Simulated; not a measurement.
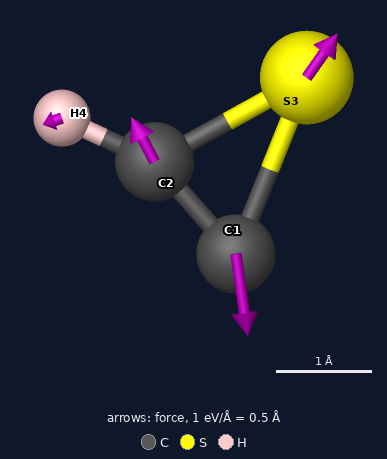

Starting geometry of C2HS (charge −1) with the computed forces as purple arrows. Style: ball-and-stick. Shown face on.

The run prepares the start of a later molecular dynamics calculation, from a guessed geometry.

Level of theory: RKS r2SCAN-D4/cc-pVDZ.

The input:
```yaml
crystal:
  periodic: [false, false, false]
  atoms:
    - { symbol: C, position_ang: [-0.32084, -0.56115, 0.9775] }
    - { symbol: C, position_ang: [-0.32975, 0.16944, -0.09209] }
    - { symbol: S, position_ang: [1.40087, -0.42534, -0.03958] }
    - { symbol: H, position_ang: [-0.75028, 0.81704, -0.84583] }
total_charge: -1
basis:
  gaussian: { orbitals: cc-pVDZ }
hamiltonian:
  xc: r2scan
  dispersion: d4
relax:
  f_tol: 0.02
  max_steps: 40
scf:
  lower_state_search: "off"
output:
  orbitals: {}
```

Run as
```bash
dft run input.yaml --threads 1 --pin off --max-ram 2048MiB --backend cpu --events-out ev --progress --plain --runs-dir out
```

Question: What follows when this structure is relaxed?

Answer: It isn't relaxed: the largest force vector, on C1, is 1.76 eV/Å. The final displacements follow the starting forces only in part (cosine between the two patterns 0.59). The energy falls by 11.6 kJ/mol in 6 geometry steps. The largest force component goes from 1.4 to 0.0015 eV/Å. C1 moves most after the best rigid fit: 0.13 Å. By element the largest moves are C 0.13 Å, S 0.09 Å, H 0.04 Å. Among the contacts that change: C1–S3 2.004 → 2.212 Å, C1–C2 1.295 → 1.317 Å, C2–H4 1.079 → 1.095 Å, C2–S3 1.831 → 1.817 Å. Among the angles between lasting bonds that change: C1–C2–H4 156.6° → 143.0°, C1–C2–S3 77.7° → 88.3°, C2–C1–S3 63.2° → 55.2°. Cost: 12 s on 1 thread of Intel(R) Xeon(R) Platinum 8259CL CPU @ 2.50GHz (Skylake/Cascade Lake), on a shared host, peak memory 0.12 GiB.
